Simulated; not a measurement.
# Os/LiH/Os, plane by plane

A film of LiH between Os on both sides, with empty space beyond the electrodes. The picture shows the structure after relaxing the atoms with PBE.

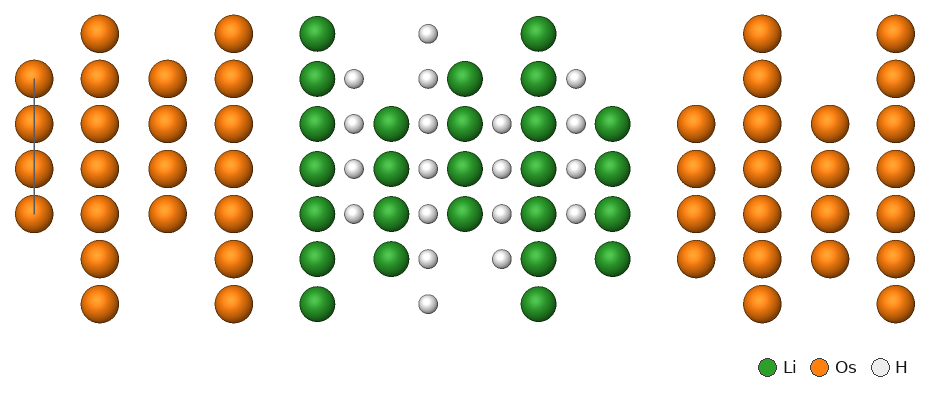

LiH has the rock-salt structure here. Left to right the picture shows four planes of Os, nine planes that each hold Li or H, and four planes of Os. From its first to its last plane the LiH film measures 9.29 Å. On both sides the electrode's nearest plane stands 2.63 Å away. To share one net in the plane, the materials are stretched (+) or compressed (−) along the interface: Os by +3.1 %.

| plane | atoms | distance to the next (Å) |
| --- | --- | --- |
| 1 | 1 Os | 2.07 |
| 2 | 1 Os | 2.13 |
| 3 | 1 Os | 2.08 |
| 4 | 1 Os | 2.63 |
| 5 | 1 Li | 1.15 |
| 6 | 1 H | 1.18 |
| 7 | 1 Li | 1.16 |
| 8 | 1 H | 1.16 |
| 9 | 1 Li | 1.16 |
| 10 | 1 H | 1.16 |
| 11 | 1 Li | 1.18 |
| 12 | 1 H | 1.15 |
| 13 | 1 Li | 2.63 |
| 14 | 1 Os | 2.08 |
| 15 | 1 Os | 2.13 |
| 16 | 1 Os | 2.07 |
| 17 | 1 Os |  |

Measured cost: 35 s on 4 threads of AMD EPYC 7R32 (Zen 2), shared host (relaxation of atoms, PBE, Li5H4Os8, 17 atoms, k-mesh 12×12×1, cutoff 420 eV).
